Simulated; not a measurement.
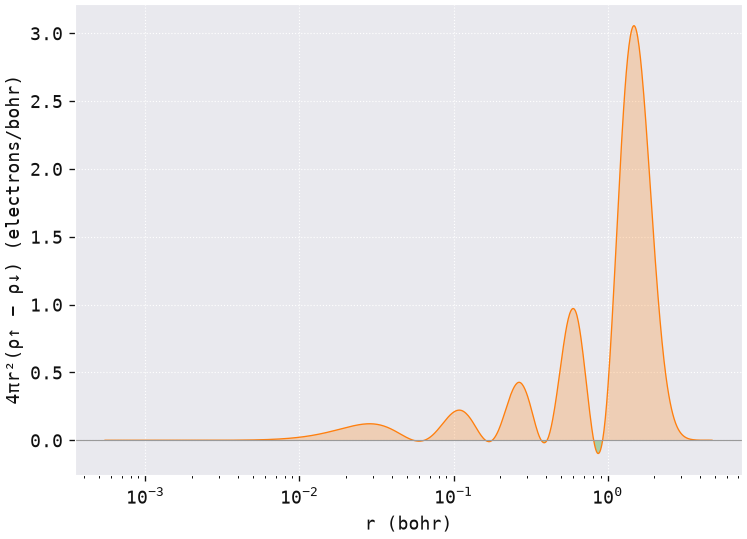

U⁹⁺ (Z = 92, 83 electrons) in the configuration [Xe] 4f14 5d10 6s2 6p3 (high spin). All numbers are computed, not measured: scalar-relativistic Kohn-Sham, r2SCAN, spin-polarised, spherical densities, finite nucleus (the in-house radial solver).

The plot shows the radial spin density.

Describe it and give its main numbers.

Answer. The curve integrates to 3 unpaired electrons, held by 6p (+3). Its largest value, 3.06 electrons/bohr, lies near r = 1.5 bohr. Regions of the opposite sign hold 0.0081 electrons in all, from the polarisation of filled shells.

Time and hardware: the run behind this needed 0.27 s of wall time on one thread (processor not recorded).
